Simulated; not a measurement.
The calculation's input:

```
crystal:
  periodic: [false, false, false]
  atoms:
    - {symbol: C, position_ang: [-0.888419, 0.568438, -0.621282]}
    - {symbol: O, position_ang: [-0.853771, -0.872697, -0.575070]}
    - {symbol: C, position_ang: [0.375162, -1.176245, 0.116167]}
    - {symbol: Si, position_ang: [0.589422, 0.651785, 0.558781]}
    - {symbol: H, position_ang: [-0.714324, 0.934732, -1.639585]}
    - {symbol: H, position_ang: [-1.857564, 0.940394, -0.279105]}
    - {symbol: H, position_ang: [1.119586, -1.597453, -0.569280]}
    - {symbol: H, position_ang: [0.196274, -1.895442, 0.919556]}
    - {symbol: H, position_ang: [0.293266, 1.032383, 1.966327]}
    - {symbol: H, position_ang: [1.823567, 1.362904, 0.126290]}
basis:
  gaussian: {orbitals: def2-TZVPP}
hamiltonian: {xc: pbe0, dispersion: d4}
output: {orbitals: {seedname: orbitals}}
```

Command:

```sh
dft run in.yaml --threads 2 --pin off --events-out ev --progress --plain --max-ram 4352MiB
```

Geometry: PBE0-D4/def2-TZVP.

Method: RKS PBE0-D4/def2-TZVPP.

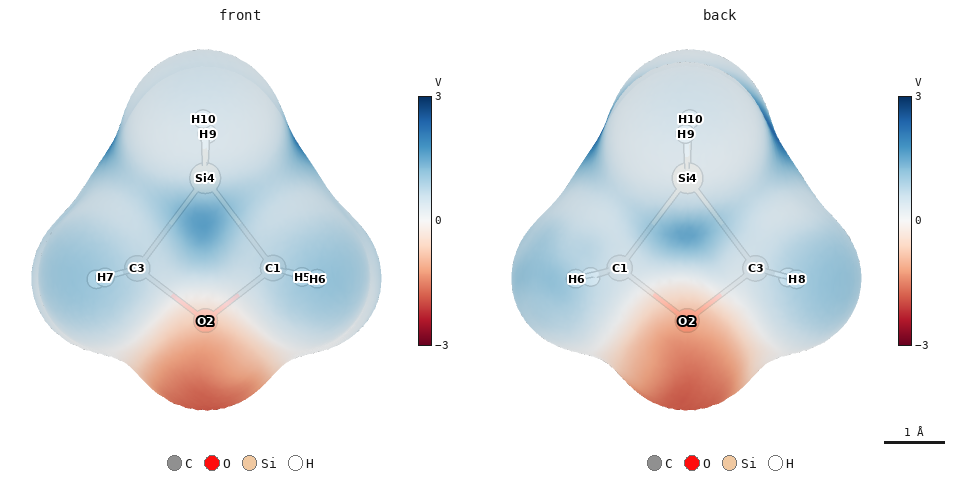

C$_{2}$H$_{6}$OSi (SMILES C1OC[SiH2]1). The electrostatic potential painted on the density surface at 0.004 e/bohr³, seen from the front and from behind; red is negative and blue positive.

> Which sites attract a positive test charge, and which a negative one?

A positive charge is drawn to the negative regions and a negative charge to the positive ones. The most negative region (about −1.8 V) lies over O2, the most positive (about +2.3 V) over Si4. O2 is a likely acceptor of a hydrogen bond.

The PBE0-D4/def2-TZVPP single point behind this (10 atoms in its input) took 3.7 s of wall time on 2 threads of Arm Neoverse V1. The host was shared, so the time is rough. The program was a development build.
